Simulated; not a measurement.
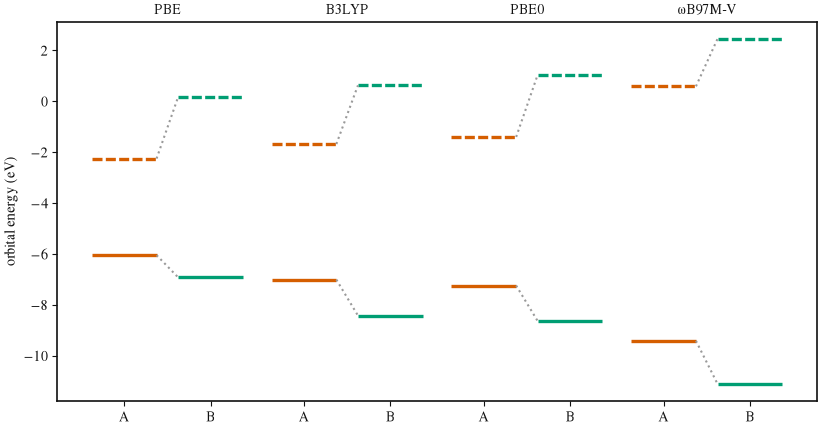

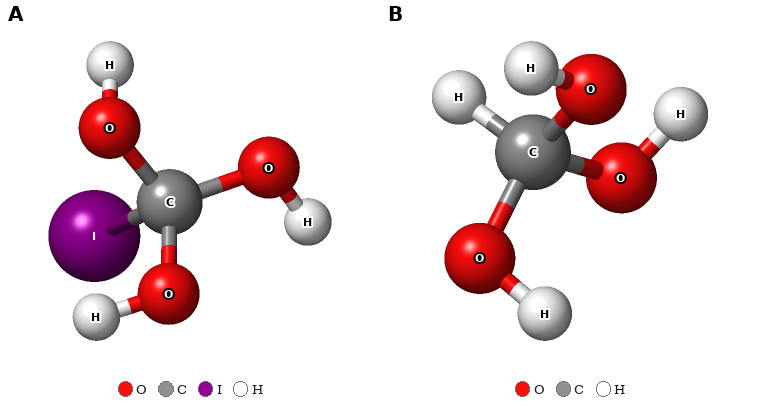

One change: A, CH₃IO₃ (SMILES OC(O)(O)I), becomes B, CH₄O₃ (SMILES OC(O)O). I on C is replaced by H. HOMO (solid) and LUMO (dashed) computed in def2-TZVPP at PBE0-D4/def2-TZVP geometries, both minima by their frequencies, gas phase. Empty levels above zero depend strongly on the basis.

### What does the change do to HOMO and LUMO?

PBE: the HOMO falls by 0.87 eV, the LUMO rises by 2.42 eV, and the separation goes from 3.80 to 7.09 eV. B3LYP: the HOMO falls by 1.41 eV, the LUMO rises by 2.31 eV, and the separation goes from 5.33 to 9.05 eV. PBE0: the HOMO falls by 1.40 eV, the LUMO rises by 2.45 eV, and the separation goes from 5.84 to 9.70 eV. ωB97M-V: the HOMO falls by 1.70 eV, the LUMO rises by 1.87 eV, and the separation goes from 10.00 to 13.57 eV.

### Do the functionals agree on the effect?

They agree on the direction for both levels; the HOMO shift lies between −1.70 and −0.87 eV and the LUMO shift between 1.87 and 2.45 eV, while the separations themselves differ by up to 6.5 eV between functionals.

Known limits of this run: core potentials past krypton; spin-orbit coupling is left out, and with I it can shift these values.
